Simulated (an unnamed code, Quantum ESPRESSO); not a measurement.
# CoAl [001], B2: pulling along c

The c axis is held at a set length while the cell relaxes sideways. How do the lateral strain and the stress follow? The strained cell has c along the load; unstrained it is a = 2.8206 Å, b = 2.8206 Å, c = 2.8206 Å, α = 90.00°, β = 90.00°, γ = 90.00°, with 2 atoms.

Calculated with Quantum ESPRESSO 7.5, PBEsol, GBRV 1.5 ultrasoft potentials, cutoff 680 eV, Fermi–Dirac smearing 0.05 eV, k-mesh 15×15×15, no spin polarisation, no spin-orbit coupling.

Relaxed positions at 0 %:

```csv
atom,x,y,z
Co,0.5000,0.5000,0.5000
Al,0.0000,0.0000,0.0000
```

```
ε_c (%)   a (Å)   c (Å)  ε_a (%)  σ (GPa, tension positive)
     −3  2.8450  2.7359    0.866                      −8.50
     −2  2.8364  2.7642    0.563                      −5.38
     −1  2.8285  2.7924    0.280                      −2.52
      0  2.8206  2.8206    0.000                       0.05
      2  2.8026  2.8770   −0.636                       3.93
      3  2.7933  2.9052   −0.968                       5.32
```

**Question.** Fit both responses and give the free strain and the stress at +1 %, a row left out above.

Least squares with y = y0 + y1 ε + y2 ε² (ε in %) gives ε_a = −0.012 + (−0.3036) ε + (−0.0046) ε² and σ = 0.00 + (2.312) ε + (−0.178) ε² GPa. The linear terms put the ratio of free to applied strain at −0.304 and the Young modulus at 231 GPa.

At +1 % the free strain comes out as −0.321 %. The run itself gives −0.321 %, so the estimate misses by 0.000 %; the fitted rows themselves lie up to 0.013 % off the law.

The stress comes out as 2.14 GPa. The run itself gives 2.19 GPa, so the estimate misses by 0.05 GPa; the fitted rows themselves lie up to 0.05 GPa off the law.

Along a cube axis ν = C12/(C11 + C12) and Y = (C11 − C12)(C11 + 2C12)/(C11 + C12), so C11 = Y(1 − ν)/[(1 + ν)(1 − 2ν)] = 314 GPa and C12 = 137 GPa.

The negative ε² term means that the crystal stiffens in compression and softens in tension.

The same fit over all rows at other levels or in other programs gives the strain ratio = −0.302 with PBEsol (unnamed code).

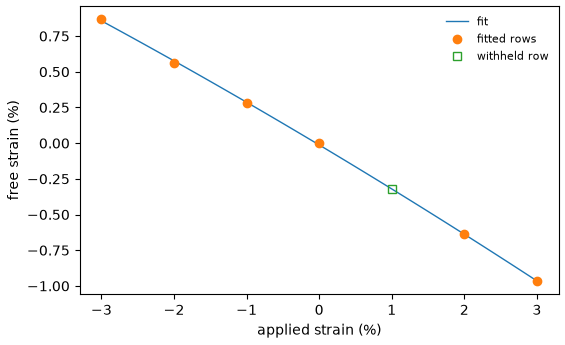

The fitted law, the rows behind it and the withheld row.

Wall times in the study that this comes from, which may hold more runs than are used here (cell relaxation, PBEsol, AlCo, 2 atoms), on shared hosts:

| program | k-mesh | cutoff | hardware | runs | wall time |
| --- | --- | --- | --- | --- | --- |
| unnamed code | 15×15×15 | 600 eV | 4 threads of Intel Xeon 6975P-C (Granite Rapids) | 6 | 3.4 to 6.3 s each |
| unnamed code | 15×15×16 | 600 eV | 4 threads of Intel Xeon 6975P-C (Granite Rapids) | 2 | 6.4 to 7.4 s each |

[Logs are printed without paths, hosts, clocks, repeated set-up lines and the standing remarks that a program may print on its own settings, such as how far it seeks lower states.]
